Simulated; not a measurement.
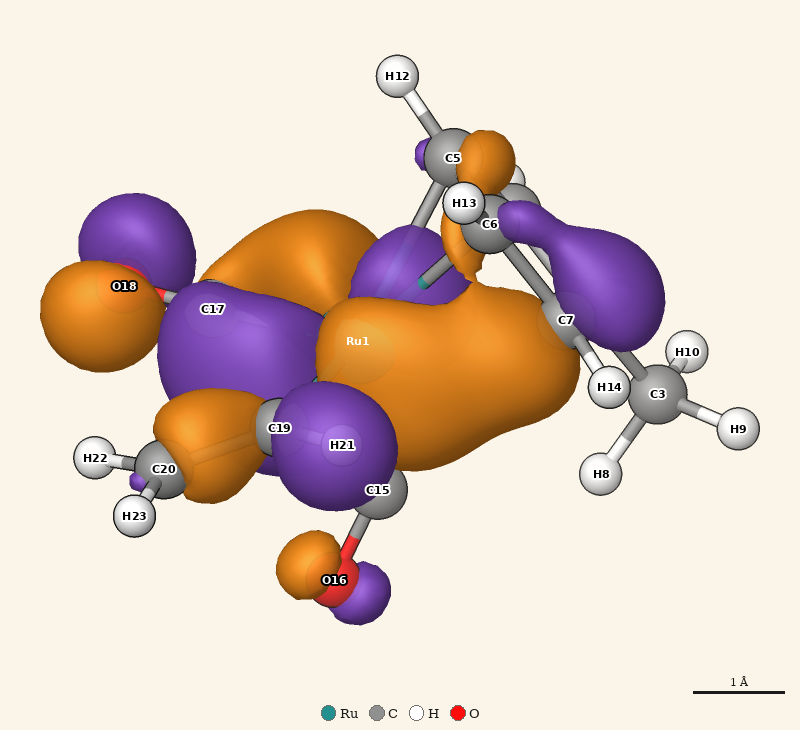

The picture shows: C10H10O2Ru (triplet). The HOMO−1 (β) at ±0.08 Å⁻³ᐟ² (orange and purple are the two phases), seen at a tilt.

Geometry: PBE-D4/def2-SVP; core potentials replace the inner electrons of Ru.

All numbers below come from UKS PBE0-D4/def2-SVP.

| atom | x (Å) | y (Å) | z (Å) |
| --- | --- | --- | --- |
| Ru | -0.5241 | 0.0177 | -0.4805 |
| C | 0.9832 | 0.6782 | 1.5798 |
| C | 2.3763 | 1.1912 | 1.4609 |
| C | -0.2160 | 1.4505 | 1.5129 |
| C | -1.3443 | 0.5645 | 1.5834 |
| C | -0.8356 | -0.7833 | 1.6538 |
| C | 0.5890 | -0.7090 | 1.5814 |
| H | 2.6867 | 1.1969 | 0.3887 |
| H | 3.0957 | 0.5541 | 2.0110 |
| H | 2.4623 | 2.2291 | 1.8352 |
| H | -0.2667 | 2.5458 | 1.4684 |
| H | -2.3973 | 0.8628 | 1.6564 |
| H | -1.4348 | -1.6966 | 1.7574 |
| H | 1.2777 | -1.5632 | 1.6110 |
| C | 1.0947 | 0.5944 | -1.5106 |
| O | 1.6063 | 0.6668 | -2.5637 |
| C | -1.6028 | 0.9601 | -1.6424 |
| O | -2.2825 | 1.5953 | -2.3499 |
| C | -0.7329 | -1.6955 | -1.4668 |
| C | -1.2464 | -1.9517 | -2.7086 |
| H | -0.3552 | -2.5776 | -0.9037 |
| H | -1.6380 | -1.1517 | -3.3587 |
| H | -1.2953 | -2.9789 | -3.1153 |

Q: What is the character of this orbital?

A: By Hirshfeld shares it lies mainly on Ru1 (about 60 %), C17 (about 10 %) and O18 (about 10 %). Its energy is −7.14 eV.

Timing: the PBE0-D4/def2-SVP single point behind this (23 atoms in its input) took 21 s on 4 threads of Arm Neoverse V2. Launch command: `dft run in.yaml --threads 4 --pin off --events-out ev --progress --plain --max-ram 6963MiB`. The host was shared, and the program was a development build.
